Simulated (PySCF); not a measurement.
```xyz
13

O     0.8455    1.6259    0.3285
C     1.9511    1.1509    0.3606
O     2.2428   -0.0821   -0.0120
Si    0.9469   -1.0706   -0.5988
P    -0.6471   -1.1963    0.9705
Si   -1.9934    0.4916    0.2582
H     2.8487    1.7000    0.7109
H     1.5985   -2.3945   -0.7784
H     0.5317   -0.5043   -1.9135
H    -1.3364   -2.2425    0.2800
H    -1.8841    1.6323    1.2053
H    -1.7132    0.9282   -1.1408
H    -3.3852   -0.0551    0.3197
```

Geometry: PBE0-D3(BJ)/def2-SVP.

The calculation used PBE0/pcSseg-1, SCF density, gas phase, non-relativistic in PySCF.

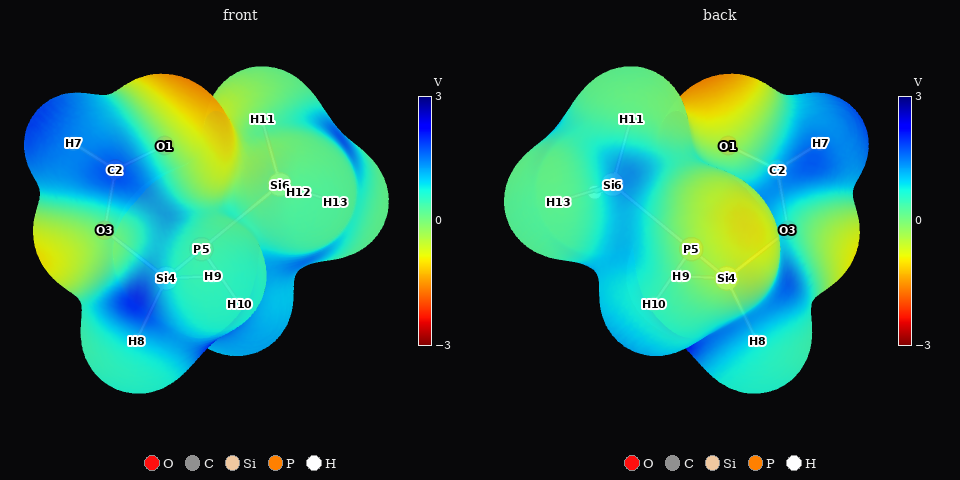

CH₇O₂PSi₂ (SMILES O=CO[SiH2]P[SiH3]). The electrostatic potential painted on the density surface at 0.004 e/bohr³, seen from the front and from behind; the colour scale runs from red (negative) to blue (positive).

Describe the electrostatic potential map.

The most negative region (about −1.5 V) lies over O1, the most positive (about +2.5 V) over Si4. O1 is a likely acceptor of a hydrogen bond.

How polar is the molecule by this calculation?

Its dipole moment is 1.49 D.

Run time: the PBE0/pcSseg-1 NMR shielding run behind this (13 atoms in its input) took 20 s of wall time on one thread of Arm Neoverse V2, with a peak memory of 0.95 GiB. The host was shared with other jobs, which can slow a run.
